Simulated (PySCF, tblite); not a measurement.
# C₅H₁₁AlBrCl: geometry, infrared bands and NMR shifts

Wanted: the infrared bands and NMR shifts of C₅H₁₁AlBrCl (`CC(C)[C@@H](C)[Al]([Cl])[Br]`), by calculation.

Computed with tblite 0.8.0 and PySCF 2.14.0, with density-fitted response routines of our own, on a single molecule in the gas phase. Atoms count from 0, in the outputs and in this text.

**1. The molecule as given**

19 atoms, charge 0, multiplicity 1; geometry from: force field or distance geometry start.

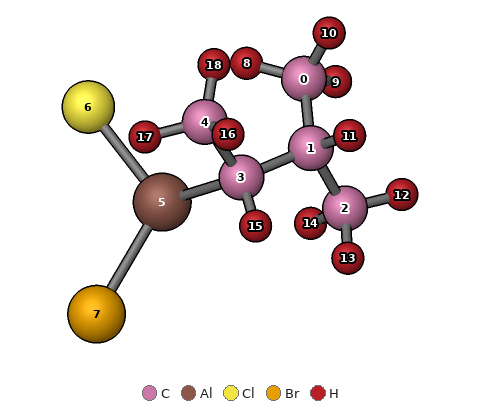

The starting geometry (carbon pink, aluminium brown, chlorine yellow, bromine amber, hydrogen red), atoms numbered.

**2. Relaxing the molecule with GFN2-xTB**

Job settings and geometry (Å):

```
{"job": {"kind": "relax", "xc": "GFN2-xTB", "basis": "xTB"}, "charge": 0, "multiplicity": 1}
C     -0.996500    -1.438800    -0.083700
C     -0.900200    -0.004300     0.288000
C     -1.724300     0.844900    -0.629400
C      0.468200     0.571000     0.336600
C      1.377900    -0.155600     1.357900
Al     1.475800     0.491200    -1.381700
Cl     2.616000    -1.407900    -1.688700
Br     2.749000     2.466400    -1.858400
H     -0.073300    -1.866400    -0.510100
H     -1.811500    -1.620900    -0.817700
H     -1.268600    -2.015000     0.828700
H     -1.333000     0.089400     1.330400
H     -2.813300     0.580000    -0.621900
H     -1.589700     1.900200    -0.280900
H     -1.372600     0.791700    -1.680500
H      0.397100     1.613100     0.716000
H      1.249800     0.383400     2.302700
H      2.414800     0.014700     0.984800
H      1.124600    -1.227700     1.400500
```

The run is started by

```bash
OMP_NUM_THREADS=1 python probes_run.py task.json out
```

This one command runs all jobs of the session in turn.

Output:

```text
step      E/eV     max force
  0    -710.57379    2.387
  1    -710.89221    1.900
  2    -711.12622    0.953
  3    -711.21759    0.851
  4    -711.27184    0.843
  5    -711.31698    0.516
  6    -711.34805    0.538
  7    -711.38170    0.584
  8    -711.40132    0.470
  9    -711.41391    0.337
 10    -711.42286    0.206
 11    -711.43398    0.344
 12    -711.44536    0.322
 13    -711.45673    0.308
 14    -711.46808    0.322
 15    -711.48077    0.332
 16    -711.49470    0.379
 17    -711.50904    0.304
 18    -711.52255    0.245
 19    -711.53450    0.243
 20    -711.54499    0.273
 21    -711.55428    0.243
 22    -711.56199    0.226
 23    -711.56828    0.204
 24    -711.57476    0.216
 25    -711.58280    0.215
 26    -711.59209    0.208
 27    -711.60176    0.215
 28    -711.61130    0.231
 29    -711.62130    0.264
 30    -711.63144    0.262
 31    -711.63994    0.225
 32    -711.64552    0.182
 33    -711.64746    0.315
 34    -711.65282    0.206
 35    -711.65711    0.106
 36    -711.66295    0.122
 37    -711.66833    0.178
 38    -711.67298    0.180
 39    -711.67799    0.153
 40    -711.68257    0.155
 41    -711.68758    0.179
 42    -711.69466    0.217
 43    -711.70152    0.200
 44    -711.70649    0.149
 45    -711.70936    0.142
 46    -711.71190    0.145
 47    -711.71438    0.116
 48    -711.71840    0.085
 49    -711.71966    0.084
 50    -711.72212    0.093
 51    -711.72361    0.076
 52    -711.72518    0.067
 53    -711.72624    0.074
 54    -711.72717    0.065
 55    -711.72798    0.062
 56    -711.72882    0.068
 57    -711.72968    0.072
 58    -711.73050    0.063
 59    -711.73113    0.059
 60    -711.73164    0.048
 61    -711.73213    0.059
 62    -711.73262    0.067
 63    -711.73308    0.049
 64    -711.73349    0.048
 65    -711.73395    0.043
 66    -711.73462    0.073
 67    -711.73546    0.079
 68    -711.73616    0.072
 69    -711.73654    0.037
 70    -711.73674    0.033
 71    -711.73697    0.036
 72    -711.73732    0.040
 73    -711.73761    0.032
 74    -711.73776    0.022
 75    -711.73784    0.021
 76    -711.73794    0.022
 77    -711.73807    0.028
 78    -711.73823    0.029
 79    -711.73840    0.034
 80    -711.73857    0.036
 81    -711.73879    0.032
 82    -711.73905    0.038
 83    -711.73928    0.031
 84    -711.73942    0.025
 85    -711.73950    0.025
 86    -711.73957    0.024
 87    -711.73970    0.036
 88    -711.73993    0.058
 89    -711.74030    0.075
 90    -711.74082    0.070
 91    -711.74140    0.060
 92    -711.74196    0.057
 93    -711.74245    0.048
 94    -711.74291    0.053
 95    -711.74334    0.043
 96    -711.74366    0.032
 97    -711.74386    0.027
 98    -711.74395    0.028
 99    -711.74405    0.024
100    -711.74415    0.021
101    -711.74423    0.018
102    -711.74430    0.017
103    -711.74438    0.020
104    -711.74451    0.023
105    -711.74470    0.030
106    -711.74493    0.040
107    -711.74517    0.042
108    -711.74539    0.035
109    -711.74557    0.026
110    -711.74571    0.021
111    -711.74579    0.020
112    -711.74583    0.018
113    -711.74587    0.014
114    -711.74591    0.009
```

Along the way: (not every step is listed)

```
step  energy from step 0 (eV)  largest force (eV/Å)
   0                   0.0000                2.3867
   1                  -0.3184                1.9002
   2                  -0.5524                0.9528
   3                  -0.6438                0.8513
   4                  -0.6980                0.8430
   5                  -0.7432                0.5161
   6                  -0.7743                0.5381
   7                  -0.8079                0.5840
   8                  -0.8275                0.4704
  18                  -0.9488                0.2445
  28                  -1.0375                0.2309
  38                  -1.0992                0.1802
  48                  -1.1446                0.0852
  58                  -1.1567                0.0633
  68                  -1.1624                0.0718
  78                  -1.1644                0.0289
  88                  -1.1661                0.0583
  98                  -1.1702                0.0279
 108                  -1.1716                0.0348
 109                  -1.1718                0.0258
 110                  -1.1719                0.0206
 111                  -1.1720                0.0196
 112                  -1.1720                0.0175
 113                  -1.1721                0.0137
 114                  -1.1721                0.0093
```

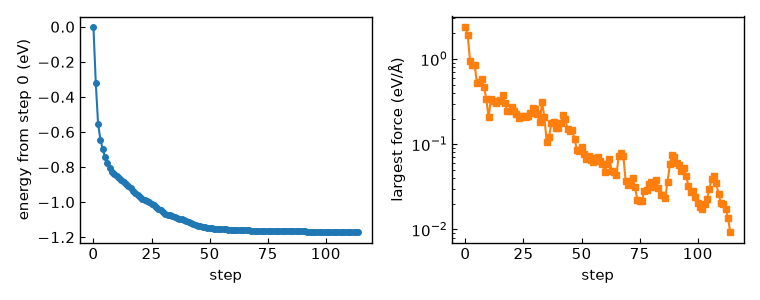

Energy and largest force along the relaxation.

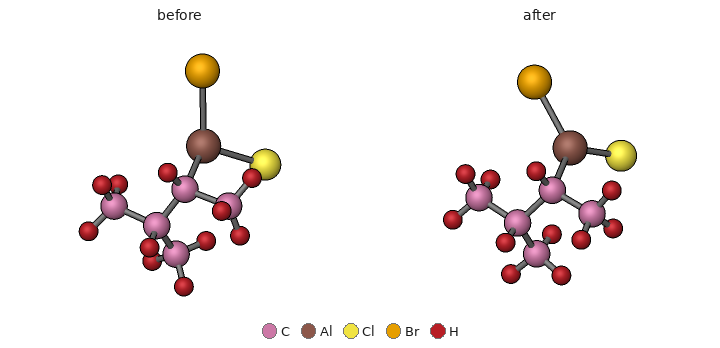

The geometry before (left) and after (right).

Distances of close pairs at the start and the end, largest changes first:

| bond | before (Å) | after (Å) | change (Å) |
| --- | --- | --- | --- |
| Al5–Cl6 | 2.236 | 2.031 | -0.206 |
| Al5–Br7 | 2.398 | 2.274 | -0.124 |
| C1–C3 | 1.485 | 1.541 | +0.055 |
| C0–C1 | 1.485 | 1.524 | +0.039 |
| C1–H11 | 1.133 | 1.098 | -0.035 |
| C2–H12 | 1.121 | 1.088 | -0.033 |
| C2–H13 | 1.119 | 1.088 | -0.031 |
| C0–H10 | 1.113 | 1.086 | -0.027 |

The next job starts from the end point, and lists it.

**3. Infrared spectrum with GFN2-xTB**

Job settings and geometry (Å):

```
{"job": {"kind": "ir", "xc": "GFN2-xTB", "basis": "xTB"}, "charge": 0, "multiplicity": 1}
C     -1.008782    -1.374607    -0.017389
C     -0.869406     0.104444     0.322154
C     -1.512756     0.938680    -0.778373
C      0.607697     0.511064     0.483681
C      1.310754    -0.288480     1.590525
Al     1.574516     0.395165    -1.285537
Cl     2.588385    -1.216314    -1.991449
Br     1.730254     2.331720    -2.467410
H     -0.399403    -1.601311    -0.899031
H     -2.044075    -1.621797    -0.242678
H     -0.679238    -2.004221     0.804179
H     -1.392230     0.300330     1.267217
H     -2.574493     0.722406    -0.872512
H     -1.388824     2.003892    -0.593266
H     -1.032878     0.698881    -1.738067
H      0.601431     1.567598     0.799533
H      0.697828    -0.329039     2.491411
H      2.260665     0.180251     1.845584
H      1.520749    -1.309412     1.273967
```

Output:

```text
mode    cm-1     km/mol
  1      19.8      0.59
  2      58.8      0.67
  3      81.4      2.31
  4      87.4      1.61
  5     101.3      9.25
  6     182.8     33.85
  7     197.5      9.82
  8     216.6      3.40
  9     232.9      1.66
 10     263.3      0.42
 11     291.1      0.61
 12     366.5     16.61
 13     380.3      2.59
 14     458.1      5.59
 15     510.1     58.69
 16     546.2     21.73
 17     627.7    136.28
 18     835.0      2.30
 19     938.7      1.32
 20     957.4      8.69
 21     962.8      5.52
 22     978.2      2.19
 23    1042.4      2.47
 24    1058.3      9.91
 25    1074.1      1.35
 26    1153.0      5.27
 27    1188.6      5.87
 28    1200.0      6.47
 29    1275.0      0.33
 30    1296.0     13.63
 31    1322.6      3.66
 32    1399.5      2.45
 33    1410.7      2.57
 34    1412.5      4.44
 35    1470.4      3.24
 36    1483.0      4.43
 37    1484.5      3.61
 38    1494.1      6.05
 39    1498.3      5.85
 40    1513.8      0.18
 41    2831.9     51.43
 42    2876.5     86.70
 43    2899.9     64.26
 44    2934.1    120.72
 45    2991.9     59.42
 46    3001.0     29.38
 47    3012.2     10.96
 48    3024.6     19.48
 49    3029.2     21.42
 50    3033.0     50.29
 51    3050.3     20.52
```

The strongest bands and the atoms that carry them (share of the mass-weighted mode):

| cm⁻¹ | km/mol | atoms |
| --- | --- | --- |
| 510 | 58.7 | Al5 35 %, C1 22 %, C3 13 % |
| 628 | 136.3 | Al5 53 %, C3 17 %, Cl6 16 % |
| 2832 | 51.4 | H15 93 % |
| 2876 | 86.7 | H14 90 % |
| 2900 | 64.3 | H11 88 % |
| 2934 | 120.7 | H8 90 % |
| 2992 | 59.4 | H16 84 % |
| 3033 | 50.3 | H12 67 %, H9 24 % |

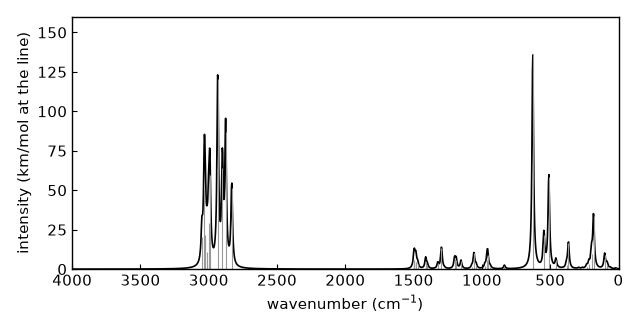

The infrared spectrum from these modes, unscaled. Lines are broadened to a width of 14 cm⁻¹ (Lorentzian).

**4. NMR shieldings: PBE0/pcSseg-1**

Settings changed since step 3:

```diff
@@ -1,2 +1,2 @@
-{"job": {"kind": "ir", "xc": "GFN2-xTB", "basis": "xTB"}, "charge": 0, "multiplicity": 1}
+{"job": {"kind": "nmr", "xc": "PBE0", "basis": "pcSseg-1"}, "charge": 0, "multiplicity": 1}
 C     -1.008782    -1.374607    -0.017389
```

Method: GIAO PBE0/pcSseg-1 NMR shielding, non-relativistic, gas phase.

Output:

```text
coarse grid: 73096 points
cycle   1  E = -3472.8756942705  dE = -6.014e-01  |g| = 8.250e-01  |ddm| = 3.867e+00
cycle   2  E = -3472.8635964062  dE =  1.210e-02  |g| = 6.333e-01  |ddm| = 1.118e+00
cycle   3  E = -3472.9463967920  dE = -8.280e-02  |g| = 1.702e-01  |ddm| = 7.712e-01
cycle   4  E = -3472.9536369802  dE = -7.240e-03  |g| = 4.040e-02  |ddm| = 2.036e-01
cycle   5  E = -3472.9539835976  dE = -3.466e-04  |g| = 1.165e-02  |ddm| = 4.889e-02
cycle   6  E = -3472.9540148136  dE = -3.122e-05  |g| = 1.478e-03  |ddm| = 1.202e-02
cycle   7  E = -3472.9540151544  dE = -3.408e-07  |g| = 6.815e-04  |ddm| = 2.156e-03
final grid: 151848 points
cycle   8  E = -3472.9540927283  dE = -6.945e-08  |g| = 8.945e-04  |ddm| = 2.816e-03
cycle   9  E = -3472.9540926193  dE =  1.090e-07  |g| = 1.146e-03  |ddm| = 1.996e-03
cycle  10  E = -3472.9540929112  dE = -2.919e-07  |g| = 5.779e-05  |ddm| = 1.110e-03
cycle  11  E = -3472.9540929120  dE = -7.922e-10  |g| = 1.216e-05  |ddm| = 6.688e-05
converged SCF energy = -3472.9540929120

GIAO shielding tensors (ppm)
atom      isotropic    diamagn.    paramagn.     s11        s22        s33       span
  0 C      158.023     250.166     -92.143    135.265    158.567    180.236     44.971
  1 C      148.783     247.212     -98.429    132.270    153.397    160.683     28.412
  2 C      150.423     249.800     -99.377    134.511    141.908    174.849     40.338
  3 C      138.002     251.776    -113.774    112.364    146.728    154.914     42.550
  4 C      169.288     246.620     -77.332    154.348    167.410    186.105     31.756
  5 Al     354.803     795.672    -440.870    316.039    334.950    413.419     97.381
  6 Cl     874.734    1148.980    -274.246    709.721    924.215    990.266    280.545
  7 Br    2472.051    3125.466    -653.416   2126.222   2454.388   2835.543    709.322
  8 H       31.593      32.469      -0.876     27.180     31.789     35.811      8.632
  9 H       30.455      30.930      -0.475     26.205     27.572     37.588     11.383
 10 H       29.929      31.756      -1.827     25.437     28.593     35.756     10.319
 11 H       30.191      33.072      -2.881     27.011     27.267     36.296      9.285
 12 H       30.098      30.467      -0.369     25.624     27.334     37.336     11.712
 13 H       29.960      31.299      -1.339     25.971     28.735     35.175      9.204
 14 H       31.350      32.212      -0.863     27.420     31.810     34.819      7.399
 15 H       29.828      33.368      -3.540     27.003     29.132     33.349      6.346
 16 H       30.729      30.266       0.463     26.023     27.967     38.197     12.174
 17 H       30.378      29.096       1.282     25.519     28.311     37.304     11.785
 18 H       30.243      30.900      -0.656     26.533     29.530     34.667      8.134
```

Wall time 2 min (1 thread of Arm Neoverse N1, shared host); peak memory 1.1 GiB.

Shifts follow as δ = σ(reference) − σ, with reference shieldings (ppm) from runs at the same level and on the same kind of geometry: ¹H TMS 31.72, ¹³C TMS 186.9, ²⁷Al AlH4- 490.0, ³⁵Cl HCl 950, ⁷⁹Br HBr 2622. The references are single molecules in the gas phase. Shifts against hydride references such as AlH4− lie on their own scale. Atoms listed in one row are averaged.

| atoms | environment | σ (ppm) | δ (ppm) |
| --- | --- | --- | --- |
| C3 | sp3 CH bonded to Al | 138.0 | 48.9 |
| C1 | sp3 CH | 148.8 | 38.1 |
| C2 | methyl carbon | 150.4 | 36.5 |
| C0 | methyl carbon | 158.0 | 28.9 |
| C4 | methyl carbon | 169.3 | 17.6 |
| H15 | hydrogen on an sp3 CH bonded to Al | 29.83 | 1.89 |
| H11 | hydrogen on an sp3 CH | 30.19 | 1.53 |
| H16, H17, H18 | hydrogen on a methyl carbon | 30.45 | 1.27 |
| H12, H13, H14 | hydrogen on a methyl carbon | 30.47 | 1.25 |
| H8, H9, H10 | hydrogen on a methyl carbon | 30.66 | 1.06 |
| Al5 | aluminium bonded to C, Br, Cl | 354.8 | 135.2 |
| Cl6 | chlorine bonded to Al | 875 | 75 |
| Br7 | bromine bonded to Al | 2472 | 150 |

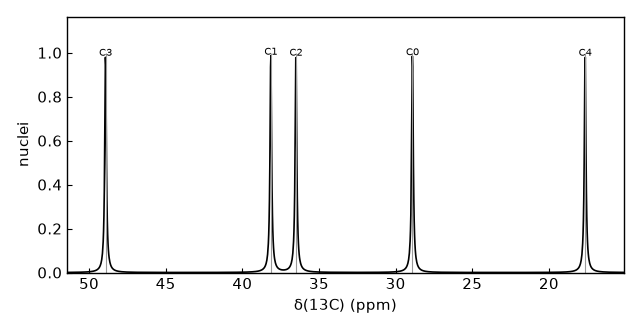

¹³C lines at the computed shifts, without couplings. Lines are broadened to a width of 0.13 ppm (Lorentzian).

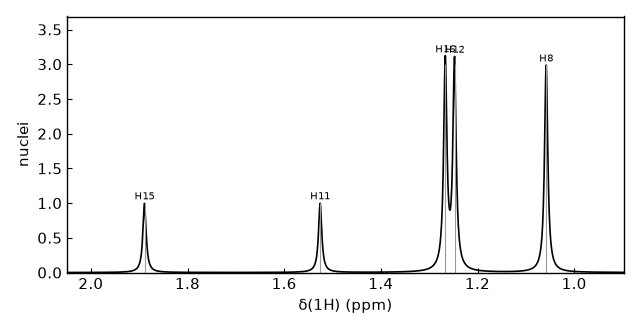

¹H lines at the computed shifts, without couplings. Lines are broadened to a width of 0.01 ppm (Lorentzian).

The run also stored atomic charges by several schemes (e):

```
atoms  Mulliken    IAO  Hirshfeld  ESP fit
   C0     -0.21  -0.41      -0.12    -0.63
   C1     -0.36  -0.08      -0.02     0.49
   C2     -0.21  -0.40      -0.11    -0.62
   C3     -0.56  -0.42      -0.15     0.21
   C4     -0.22  -0.41      -0.12    -0.32
  Al5      0.95   0.84       0.47     0.45
  Cl6     -0.32  -0.32      -0.17    -0.23
  Br7     -0.39  -0.29      -0.18    -0.25
```

Mulliken charges:

C0 -0.21; C1 -0.36; C2 -0.21; C3 -0.56; C4 -0.22; Al5 0.95; Cl6 -0.32; Br7 -0.39; H8 0.10; H9 0.12; H10 0.13; H11 0.12; H12 0.12; H13 0.13; H14 0.09; H15 0.15; H16 0.11; H17 0.12; H18 0.12

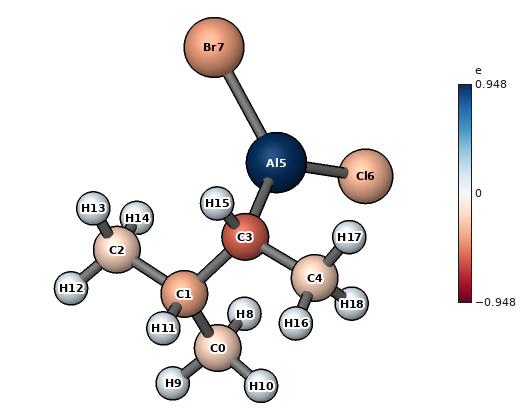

Mulliken charges, as colours on the atoms.

Mayer bond orders: C0–C1 1.01, C1–C2 1.04, C1–C3 1.00, C3–C4 1.04, C3–Al5 0.84, Al5–Cl6 1.04, Al5–Br7 0.96.

Orbitals, density, ELF and potential are computed afterwards from the orbital file.

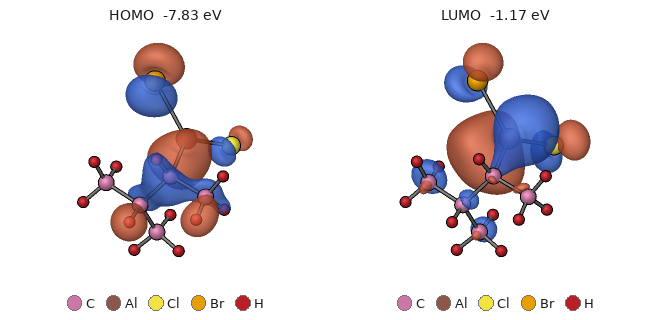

PBE0/pcSseg-1 orbitals near the gap, drawn at the value that encloses 70 % of each; the two colours are the two signs.

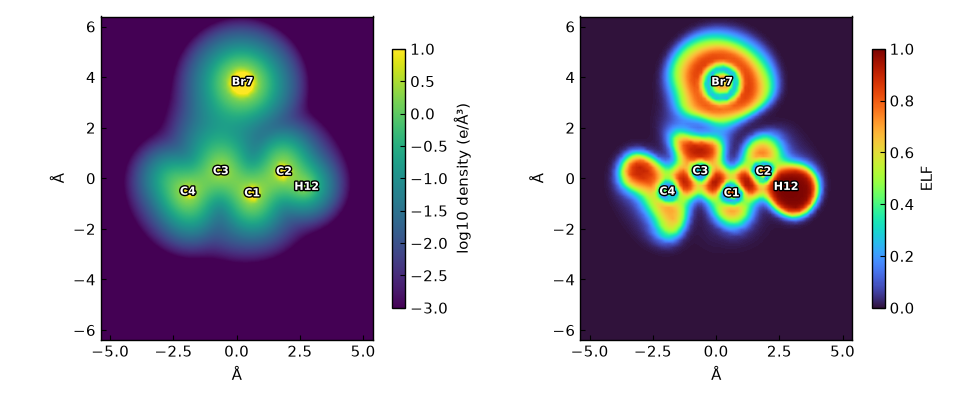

Density (left) and ELF (right) in a plane through or near 6 of the atoms.

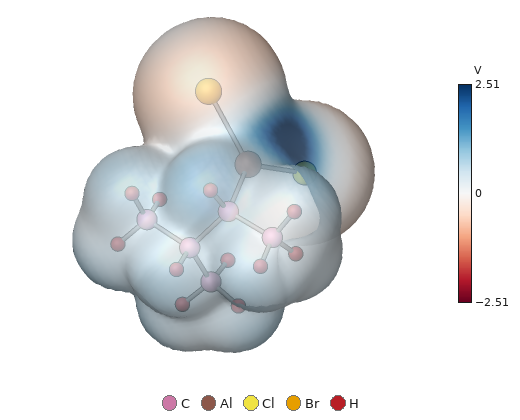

The potential that a unit positive charge feels on the 0.002 e/bohr³ surface, from -0.62 V near Br7 to 2.51 V near Al5.

**5. Results**

| quantity | value |
| --- | --- |
| strongest single infrared mode (GFN2-xTB) | 628 cm⁻¹, 136 km/mol |
| zero-point energy (GFN2-xTB) | 94.0 kcal/mol |
| ¹³C shifts against TMS (PBE0/pcSseg-1) | 48.9, 38.1, 36.5, 28.9, 17.6 ppm |
| ¹H shifts against TMS (PBE0/pcSseg-1, means over atoms taken as alike) | 1.89, 1.53, 1.27, 1.25, 1.06 ppm |
| ²⁷Al shifts against AlH4- (PBE0/pcSseg-1) | 135.2 ppm |
| ³⁵Cl shifts against HCl (PBE0/pcSseg-1) | 75 ppm |
| ⁷⁹Br shifts against HBr (PBE0/pcSseg-1) | 150 ppm |
| surface potential, least and greatest | -0.62 V and 2.51 V |

What this shows: Over 114 steps the energy fell by 1.172 eV; of the close pairs, Al5–Cl6 changed most, 2.236 to 2.031 Å. All 51 modes are real, so the xTB geometry is a minimum. The strongest single mode, at 628 cm⁻¹, moves mainly Al5. Unscaled tight-binding wavenumbers are off by several per cent, some by more. Its intensities can rank the bands wrongly. At PBE0/pcSseg-1: The widest tensor belongs to Br7: span 709 ppm, with a paramagnetic part of -653 ppm. By nearest atom (PBE0/pcSseg-1), the HOMO sits on C3 30 %; Br7 22 % and the LUMO on Al5 46 %; H14 13 %. Spin-orbit coupling is left out, which matters for shieldings and couplings at and beside the heavy atoms.
